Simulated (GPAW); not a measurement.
# Work function of 1T-SnS2 monolayer at several levels

How far do functional and basis move the work function of 1T-SnS2 monolayer? Where a layer proves gapped, the work function hangs on where the smearing puts the Fermi level, and the band edges take its place.

Calculated with GPAW 26.7.0; GPAW, PAW setups; layer in a repeated cell with vacuum, relaxation of atoms and in-plane cell, in the first sound run; inputs show where later runs differ.

## (1) The starting structure

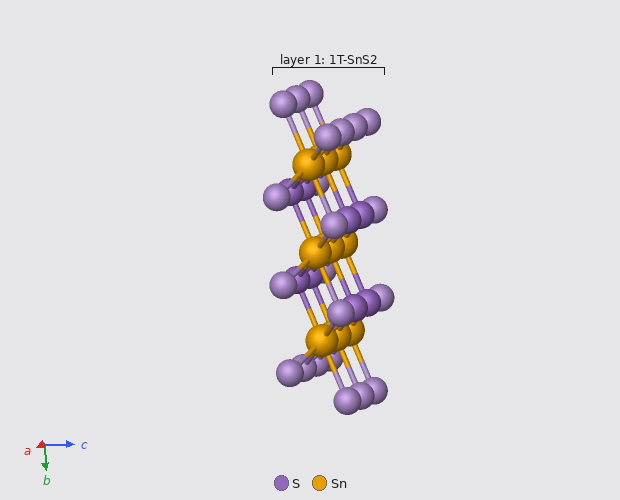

The starting structure, seen from the side, with the c axis across the page (sulfur purple, tin orange). 2×2×1 cells are drawn. Some periodic images of atoms are drawn too.

The cell holds 3 atoms: 2 S and 1 Sn. Cell: a = 3.700 Å, b = 3.700 Å, c = 17.815 Å, α = 90.0°, β = 90.0°, γ = 120.0°. Vacuum lies along c.

## (2) Relaxing the atoms

The atoms are relaxed first, since the surface dipole, and with it the work function, follows the positions of the outer layers.

File run.py:

```python
import json
import numpy as np
from ase import Atoms
from ase.filters import FrechetCellFilter
from ase.optimize import BFGS
from gpaw import GPAW, PW

slab = Atoms(
    ['S', 'Sn', 'S'],
    positions=[
        [1.85000, 1.06810, 8.00000],
        [0.00000, 0.00000, 8.90758],
        [-0.00000, 2.13620, 9.81517]],
    cell=[[3.7, 0.0, 0.0], [-1.85, 3.20429, 0.0], [0.0, 0.0, 17.8152]],
    pbc=[True, True, True])

slab.calc = GPAW(mode=PW(600), xc='PBE', kpts={'size': (9, 9, 1), 'gamma': True},
                 occupations={'name': 'fermi-dirac', 'width': 0.05}, nbands='200%',
                 convergence={'density': 1e-05}, maxiter=200,
                 symmetry={'tolerance': 1e-3}, txt='slab.txt')
result = {}
# The in-plane cell is free; stress needs a cell that repeats along all three vectors
path = []
opt = BFGS(FrechetCellFilter(slab, mask=[1, 1, 0, 0, 0, 1]), maxstep=0.2)
opt.attach(lambda: path.append((slab.get_potential_energy(), slab.positions.tolist(), slab.get_forces().tolist())))
result['relaxed'] = bool(opt.run(fmax=0.02, steps=45))
result['path'] = path
result['cell'] = slab.cell.tolist()
print('in-plane lattice', slab.cell.cellpar().round(4)[[0, 1, 5]])
energy = slab.get_potential_energy()
fermi = slab.calc.get_fermi_level()
v = slab.calc.get_electrostatic_potential().mean((0, 1)) - fermi
n = slab.calc.get_pseudo_density().mean((0, 1))
L = slab.cell[2, 2]
z = np.arange(len(v)) * L / len(v)
low, high = slab.positions[:, 2].min(), slab.positions[:, 2].max()
below, above = np.interp([low - 5.8, high + 5.8], z, v)
slopes = [np.interp(x, z, np.gradient(v, z)) for x in (low - 5.8, high + 5.8)]
eps = np.array([[slab.calc.get_eigenvalues(k, s) for k in range(len(slab.calc.get_ibz_k_points()))]
                for s in range(slab.calc.get_number_of_spins())]) - fermi
top, bottom = eps[eps < 0].max(), eps[eps > 0].min()
dipole = slab.get_dipole_moment()[2]
print(f'energy {energy:.4f} eV, Fermi level {fermi:.4f} eV, dipole {dipole:.5f} e A')
print(f'potential 5.8 A off the faces, from the Fermi level: lower {below:.4f} eV, upper {above:.4f} eV')
print(f'slope of the potential there: lower {slopes[0]:.5f}, upper {slopes[1]:.5f} eV/A')
print(f'nearest levels on the mesh: {top:.4f} and {bottom:.4f} eV')
print('magnetic moment', round(slab.get_magnetic_moment(), 3))
result.update(energy=energy, fermi=fermi, dipole=dipole, below=below, above=above, slopes=slopes, edges=[top, bottom],
              z=z.tolist(), v=v.tolist(), n=n.tolist(), positions=slab.positions.tolist(),
              forces=slab.get_forces(apply_constraint=False).tolist(), moments=slab.get_magnetic_moments().tolist())
json.dump(result, open('result.json', 'w'))
```

Command:

```console
OMP_NUM_THREADS=1 OPENBLAS_NUM_THREADS=1 python run.py
```

What it wrote:

```text
Step          Energy          fmax
BFGS:    0       -9.834187        6.318934
BFGS:    1      -11.568610        3.991327
BFGS:    2      -12.697415        1.819192
BFGS:    3      -12.902780        1.030487
BFGS:    4      -12.984520        1.038503
BFGS:    5      -13.068423        1.271000
BFGS:    6      -13.188915        1.284090
BFGS:    7      -13.304914        0.925837
BFGS:    8      -13.408449        0.331562
BFGS:    9      -13.419503        0.033237
BFGS:   10      -13.419699        0.001497
in-plane lattice [  3.6961   3.6961 120.    ]
energy -13.4197 eV, Fermi level -2.3491 eV, dipole -0.00028 e A
potential 5.8 A off the faces, from the Fermi level: lower 5.9891 eV, upper 5.9900 eV
slope of the potential there: lower -0.00029, upper -0.00027 eV/A
nearest levels on the mesh: -0.8409 and 0.8118 eV
magnetic moment 0.0
```

It took 6.6 min on 1 thread of Arm Neoverse V2, shared host; peak memory 0.36 GiB.

This step gave:

```yaml
dipole_along_the_normal: -2.78e-4 e·Å
levels_nearest_the_fermi_level_on_the_mesh: -0.8409, 0.8118 eV from the Fermi level
```

Table of electrostatic potential energy of an electron (without an applied field's), less the Fermi level, planar mean by z:

| z (Å) | electrostatic potential energy of an electron (without an applied field's), less the Fermi level, planar mean (eV) |
| --- | --- |
| 0 | 5.99 |
| 2 | 5.99 |
| 4 | 5.99 |
| 6 | 5.54 |
| 8 | -5.09 |
| 10 | -7.16 |
| 12 | 5.74 |
| 14 | 5.99 |
| 16 | 5.99 |

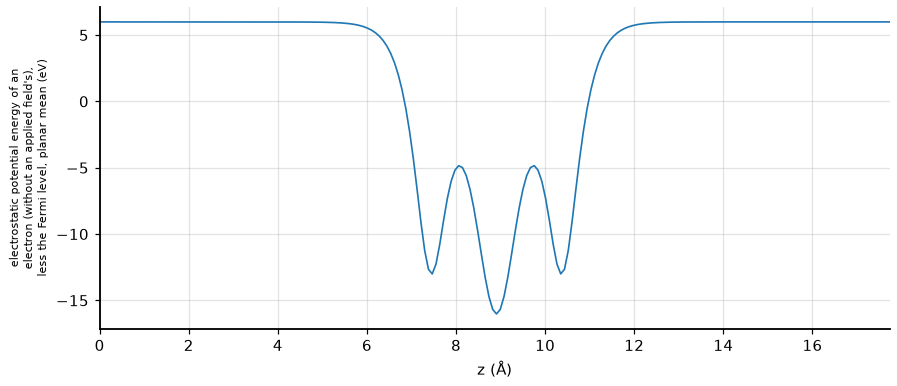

Electrostatic potential energy of an electron (without an applied field's), less the Fermi level, planar mean against z.

Table of pseudo valence density, planar mean by z:

| z (Å) | pseudo valence density, planar mean (e/Å³) |
| --- | --- |
| 4 | 5.0e-5 |
| 5 | 0.00110 |
| 6 | 0.0252 |
| 7 | 0.291 |
| 8 | 0.388 |
| 9 | 1.18 |
| 10 | 0.392 |
| 11 | 0.228 |
| 12 | 0.0141 |
| 13 | 6.2e-4 |
| 14 | 2.8e-5 |

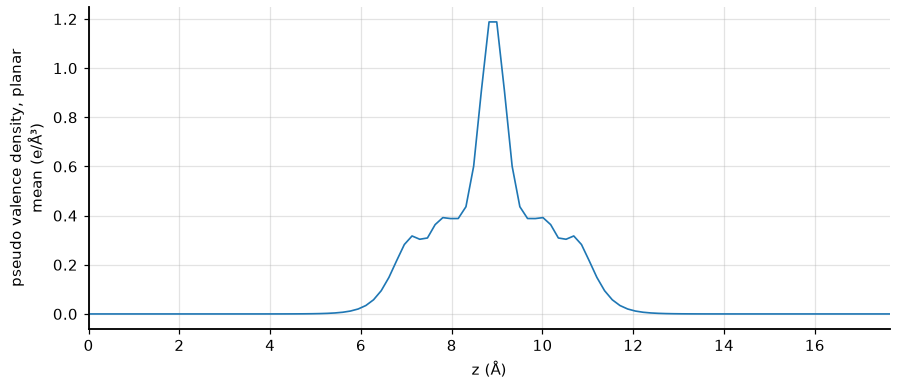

Pseudo valence density, planar mean against z.

The relaxation lowered the energy of the cell by 3.59 eV (energies extrapolated to zero smearing; the optimiser's log prints free energies). The largest force left on a free atom is 0.0015 eV/Å.

## (3) The slab's potential

The work function is the vacuum plateau of the electrostatic potential less the Fermi level; a dipole layer lets the two faces have plateaus of their own.

This step: GPAW, PAW setups; slab in vacuum (GPAW 26.7.0).

The cell differs from the one that the last finished run ended in (c 17.815 → 18.955 Å).

run.py: that of step 2 with these lines changed.

```diff
@@ -3,4 +3,2 @@
 from ase import Atoms
-from ase.filters import FrechetCellFilter
-from ase.optimize import BFGS
 from gpaw import GPAW, PW
@@ -10,21 +8,14 @@
     positions=[
-        [1.85000, 1.06810, 8.00000],
-        [0.00000, 0.00000, 8.90758],
-        [-0.00000, 2.13620, 9.81517]],
-    cell=[[3.7, 0.0, 0.0], [-1.85, 3.20429, 0.0], [0.0, 0.0, 17.8152]],
-    pbc=[True, True, True])
+        [1.84803, 1.06696, 8.00000],
+        [0.00000, 0.00000, 9.47746],
+        [0.00000, 2.13393, 10.95492]],
+    cell=[[3.69607, 0.0, 0.0], [-1.84803, 3.20088, 0.0], [0.0, 0.0, 18.9549]],
+    pbc=[True, True, False])
 
-slab.calc = GPAW(mode=PW(600), xc='PBE', kpts={'size': (9, 9, 1), 'gamma': True},
+slab.calc = GPAW(mode=PW(400), xc='PBE', kpts={'size': (9, 9, 1), 'gamma': True},
                  occupations={'name': 'fermi-dirac', 'width': 0.05}, nbands='200%',
                  convergence={'density': 1e-05}, maxiter=200,
+                 poissonsolver={'dipolelayer': 'xy'},
                  symmetry={'tolerance': 1e-3}, txt='slab.txt')
 result = {}
-# The in-plane cell is free; stress needs a cell that repeats along all three vectors
-path = []
-opt = BFGS(FrechetCellFilter(slab, mask=[1, 1, 0, 0, 0, 1]), maxstep=0.2)
-opt.attach(lambda: path.append((slab.get_potential_energy(), slab.positions.tolist(), slab.get_forces().tolist())))
-result['relaxed'] = bool(opt.run(fmax=0.02, steps=45))
-result['path'] = path
-result['cell'] = slab.cell.tolist()
-print('in-plane lattice', slab.cell.cellpar().round(4)[[0, 1, 5]])
 energy = slab.get_potential_energy()
```

What it wrote:

```text
energy -13.2674 eV, Fermi level -2.5704 eV, dipole 0.00035 e A
potential 5.8 A off the faces, from the Fermi level: lower 5.9945 eV, upper 5.9915 eV
slope of the potential there: lower -0.00009, upper 0.00009 eV/A
nearest levels on the mesh: -0.8391 and 0.8101 eV
magnetic moment 0.0
```

Run time: 20 s. Hardware: 1 thread; peak memory 0.19 GiB.

Numbers from this step:

| Property | Result |
| --- | --- |
| dipole along the normal | 3.54e-4 e·Å |
| levels nearest the Fermi level on the mesh | -0.8391, 0.8101 eV from the Fermi level |
| upper work function | 5.991 eV |
| lower work function | 5.994 eV |
| upper ionisation energy | 6.831 eV |

Electrostatic potential energy of an electron (without an applied field's), less the Fermi level, planar mean against z:

| z (Å) | electrostatic potential energy of an electron (without an applied field's), less the Fermi level, planar mean (eV) |
| --- | --- |
| 0 | 5.99 |
| 1 | 5.99 |
| 2 | 5.99 |
| 3 | 5.99 |
| 4 | 5.99 |
| 5 | 5.99 |
| 6 | 5.92 |
| 7 | 4.25 |
| 8 | -13.0 |
| 9 | -8.68 |
| 10 | -7.80 |
| 11 | -12.5 |
| 12 | 4.49 |
| 13 | 5.92 |
| 14 | 5.99 |
| 15 | 5.99 |
| 16 | 5.99 |
| 17 | 5.99 |
| 18 | 5.99 |

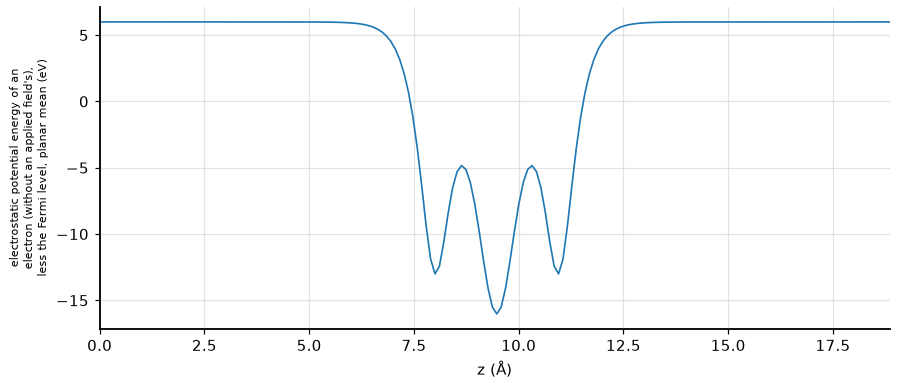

Electrostatic potential energy of an electron (without an applied field's), less the Fermi level, planar mean against z.

Table of pseudo valence density, planar mean by z:

| z (Å) | pseudo valence density, planar mean (e/Å³) |
| --- | --- |
| 4 | 8.3e-6 |
| 5 | 1.9e-4 |
| 6 | 0.00428 |
| 7 | 0.0925 |
| 8 | 0.303 |
| 9 | 0.555 |
| 10 | 0.515 |
| 11 | 0.305 |
| 12 | 0.0794 |
| 13 | 0.00369 |
| 14 | 1.7e-4 |
| 15 | 7.6e-6 |

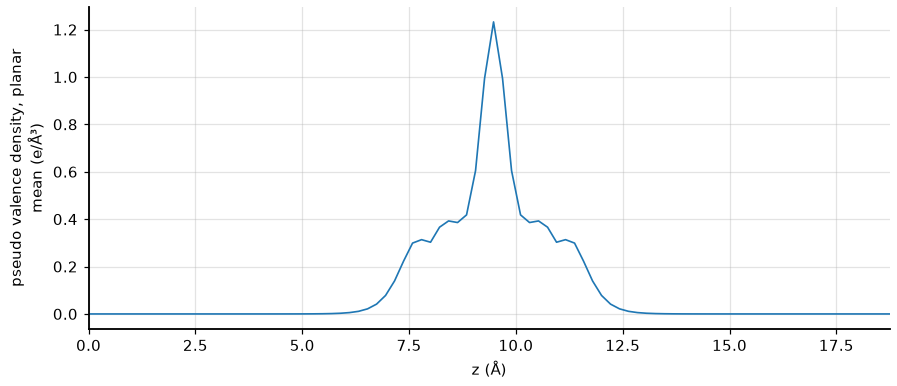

Pseudo valence density, planar mean against z.

The layer is gapped, so the Fermi level lies somewhere inside the gap, set by smearing and numerics, and these work functions are no property of the material; the band edges below the vacuum level are. The potential is flat to 9.0e-5 eV/Å where it is read, so the vacuum is wide enough.

## (4) Self-consistent run: xc = "vdW-DF2"

The same geometry under vdW-DF2, to see how far the functional moves the levels against the vacuum (the van der Waals functionals take revPBE setups).

run.py: that of step 3 with these lines changed.

```diff
@@ -14,3 +14,3 @@
 
-slab.calc = GPAW(mode=PW(400), xc='PBE', kpts={'size': (9, 9, 1), 'gamma': True},
+slab.calc = GPAW(mode=PW(400), xc='vdW-DF2', kpts={'size': (9, 9, 1), 'gamma': True},
                  occupations={'name': 'fermi-dirac', 'width': 0.05}, nbands='200%',
```

What it wrote:

```text
energy -166.9396 eV, Fermi level -2.8675 eV, dipole 0.00035 e A
potential 5.8 A off the faces, from the Fermi level: lower 6.3922 eV, upper 6.3892 eV
slope of the potential there: lower -0.00010, upper 0.00010 eV/A
nearest levels on the mesh: -0.8118 and 0.7835 eV
magnetic moment 0.0
```

Run time: 26 s. Hardware: 1 thread; peak memory 0.34 GiB.

Numbers from this step:

- levels nearest the Fermi level on the mesh: -0.8118, 0.7835 eV from the Fermi level
- upper work function: 6.389 eV
- lower work function: 6.392 eV
- upper ionisation energy: 7.201 eV

The electrostatic potential energy of an electron (without an applied field's), less the Fermi level, planar mean by z:

| z (Å) | electrostatic potential energy of an electron (without an applied field's), less the Fermi level, planar mean (eV) |
| --- | --- |
| 0 | 6.39 |
| 2 | 6.39 |
| 4 | 6.39 |
| 6 | 6.30 |
| 8 | -12.9 |
| 10 | -7.93 |
| 12 | 4.77 |
| 14 | 6.38 |
| 16 | 6.39 |
| 18 | 6.39 |

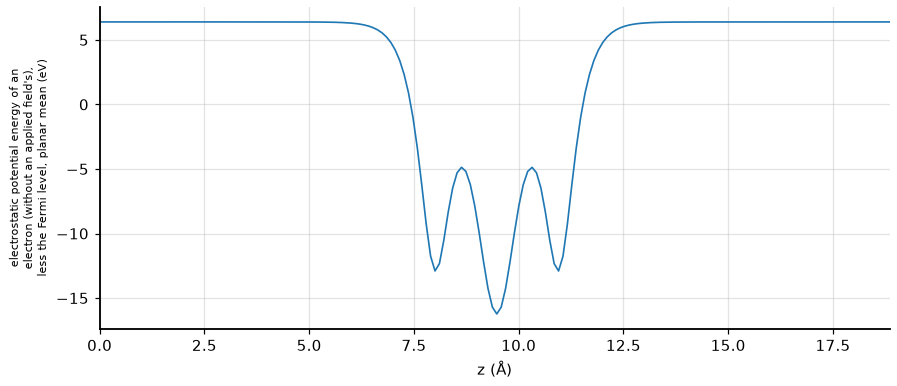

Electrostatic potential energy of an electron (without an applied field's), less the Fermi level, planar mean against z.

Table of pseudo valence density, planar mean by z:

| z (Å) | pseudo valence density, planar mean (e/Å³) |
| --- | --- |
| 4 | 1.1e-5 |
| 5 | 2.3e-4 |
| 6 | 0.00482 |
| 7 | 0.0925 |
| 8 | 0.303 |
| 9 | 0.553 |
| 10 | 0.513 |
| 11 | 0.305 |
| 12 | 0.0796 |
| 13 | 0.00418 |
| 14 | 2.1e-4 |
| 15 | 1.0e-5 |

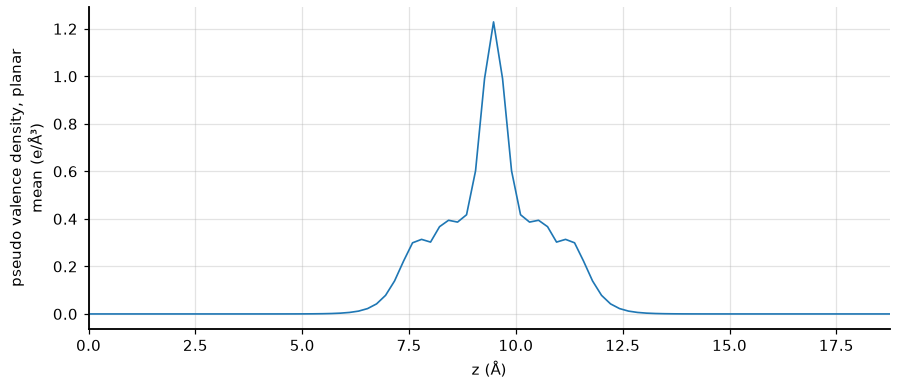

Pseudo valence density, planar mean, plotted against z.

Force by atom:

| atom | x (eV/Å) | y (eV/Å) | z (eV/Å) | size |
| --- | --- | --- | --- | --- |
| S1 | 0.000 | 0.000 | -0.635 | 0.635 |
| Sn2 | 0.000 | 0.000 | 0.000 | 0.000 |
| S3 | 0.000 | 0.000 | 0.635 | 0.635 |

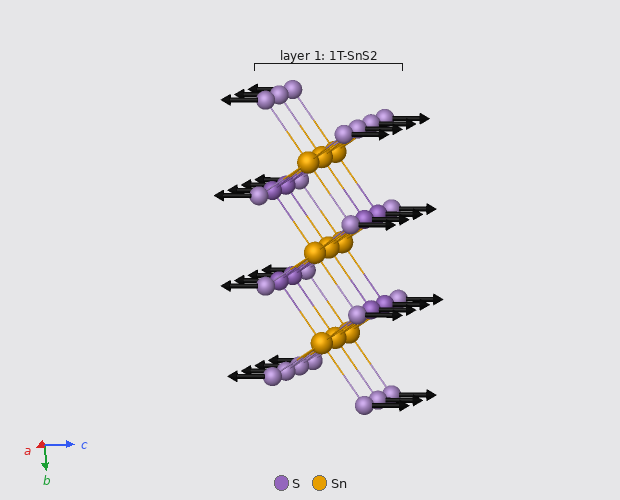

Force as arrows, the longest 0.635 eV/Å. 2×2×1 cells are drawn. Some periodic images of atoms are drawn too.

The highest filled level lies 0.812 eV under the Fermi level, so the ionisation energy from the upper face is 6.389 + 0.812 = 7.201 eV, against 6.831 eV in the base run.

## (5) Self-consistent run: xc = "revPBE"

The same geometry under revPBE, to see how far the functional moves the levels against the vacuum.

run.py: that of step 4 with these lines changed.

```diff
@@ -14,3 +14,3 @@
 
-slab.calc = GPAW(mode=PW(400), xc='vdW-DF2', kpts={'size': (9, 9, 1), 'gamma': True},
+slab.calc = GPAW(mode=PW(400), xc='revPBE', kpts={'size': (9, 9, 1), 'gamma': True},
                  occupations={'name': 'fermi-dirac', 'width': 0.05}, nbands='200%',
```

What it wrote:

```text
energy -12.4800 eV, Fermi level -2.4724 eV, dipole 0.00035 e A
potential 5.8 A off the faces, from the Fermi level: lower 5.8919 eV, upper 5.8889 eV
slope of the potential there: lower -0.00009, upper 0.00009 eV/A
nearest levels on the mesh: -0.8715 and 0.8425 eV
magnetic moment 0.0
```

Elapsed: 21 s, on 1 thread; peak memory 0.19 GiB.

Numbers from this step:

```yaml
levels_nearest_the_fermi_level_on_the_mesh: -0.8715, 0.8425 eV from the Fermi level
upper_work_function: 5.889 eV
lower_work_function: 5.892 eV
upper_ionisation_energy: 6.760 eV
```

The electrostatic potential energy of an electron (without an applied field's), less the Fermi level, planar mean by z:

| z (Å) | electrostatic potential energy of an electron (without an applied field's), less the Fermi level, planar mean (eV) |
| --- | --- |
| 0 | 5.89 |
| 2 | 5.89 |
| 4 | 5.89 |
| 6 | 5.82 |
| 8 | -13.1 |
| 10 | -7.90 |
| 12 | 4.40 |
| 14 | 5.89 |
| 16 | 5.89 |
| 18 | 5.89 |

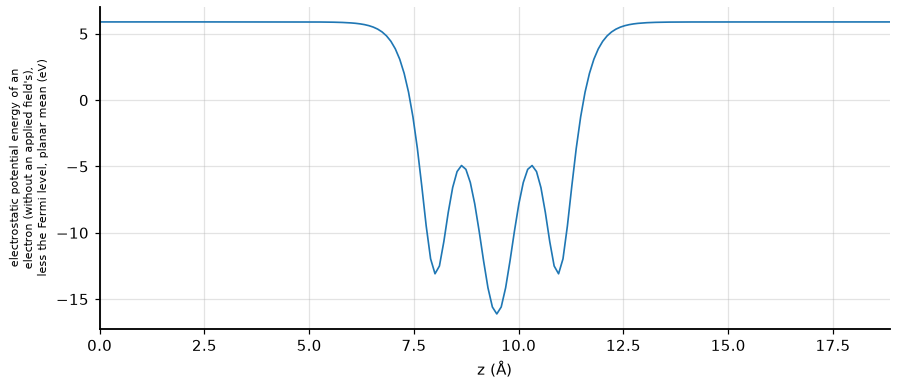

Electrostatic potential energy of an electron (without an applied field's), less the Fermi level, planar mean against z.

The highest filled level lies 0.872 eV under the Fermi level, so the ionisation energy from the upper face is 5.889 + 0.872 = 6.760 eV, against 6.831 eV in the base run.

## (6) Self-consistent run: xc = "RPBE"

The same geometry under RPBE, to see how far the functional moves the levels against the vacuum.

run.py: that of step 5 with these lines changed.

```diff
@@ -14,3 +14,3 @@
 
-slab.calc = GPAW(mode=PW(400), xc='revPBE', kpts={'size': (9, 9, 1), 'gamma': True},
+slab.calc = GPAW(mode=PW(400), xc='RPBE', kpts={'size': (9, 9, 1), 'gamma': True},
                  occupations={'name': 'fermi-dirac', 'width': 0.05}, nbands='200%',
```

What it wrote:

```text
energy -12.3767 eV, Fermi level -2.4639 eV, dipole 0.00035 e A
potential 5.8 A off the faces, from the Fermi level: lower 5.8921 eV, upper 5.8892 eV
slope of the potential there: lower -0.00009, upper 0.00009 eV/A
nearest levels on the mesh: -0.8819 and 0.8516 eV
magnetic moment 0.0
```

Elapsed: 20 s, on 1 thread; peak memory 0.19 GiB.

Numbers from this step:

- levels nearest the Fermi level on the mesh: -0.8819, 0.8516 eV from the Fermi level
- upper ionisation energy: 6.771 eV

The highest filled level lies 0.882 eV under the Fermi level, so the ionisation energy from the upper face is 5.889 + 0.882 = 6.771 eV, against 6.831 eV in the base run.

[end of part 1 of 2]

[Logs are printed without paths, hosts, clocks, repeated set-up lines and the standing remarks that a program may print on its own settings, such as how far it seeks lower states.]

[Hosts, paths, dates, database ids (printed as entryN), source tags and the programs' standing remarks are cut or masked in the printed files.]
